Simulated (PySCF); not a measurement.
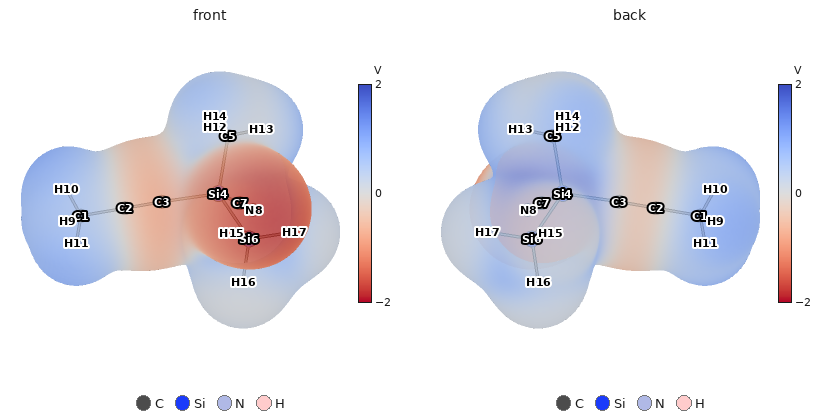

Figure. C₅H₉NSi₂. The molecular electrostatic potential painted on the density surface at 0.001 e/bohr³, seen from the front and from behind; the colour scale runs from red (negative) to blue (positive).

Geometry: GFN2-xTB.

Computed with PBE0/pcSseg-1, SCF density, gas phase, non-relativistic in PySCF 2.14.0.

Input file:

```
{"job": {"kind": "nmr", "xc": "PBE0", "basis": "pcSseg-1"}, "charge": 0, "multiplicity": 1}
C      3.547567     0.409008     0.447326
C      2.120070     0.193481     0.410563
C      0.928865     0.005432     0.386000
Si    -0.906132    -0.217199     0.329301
C     -1.297623    -1.833015    -0.605298
Si    -2.073730     1.653057    -0.395413
C     -1.323157    -0.575471     2.126263
N     -1.608468    -0.759085     3.221107
H      3.870443     0.926519    -0.456121
H      4.067844    -0.546277     0.514487
H      3.806989     1.014875     1.315336
H     -1.007563    -1.753343    -1.649619
H     -2.360409    -2.059999    -0.573490
H     -0.766326    -2.680149    -0.179847
H     -1.698650     1.987541    -1.772811
H     -1.784405     2.816709     0.442896
H     -3.522315     1.429947    -0.377311
```

Run with:

```sh
OMP_NUM_THREADS=1 python probes_run.py task.json out
```

Describe the electrostatic potential map.

The most negative region (about −1.7 V, or −39 kcal/mol for a unit charge) lies over N8, the most positive (about +1.0 V, or +23 kcal/mol for a unit charge) over Si4 and Si6. N8 is a likely acceptor of a hydrogen bond.

How polar is the molecule by this calculation?

Its dipole moment is 4.59 D.

The PBE0/pcSseg-1 NMR shielding run behind this (17 atoms in its input) took 76 s of wall time on one thread of Arm Neoverse N1, with a peak memory of 0.86 GiB. The host was shared with other jobs.
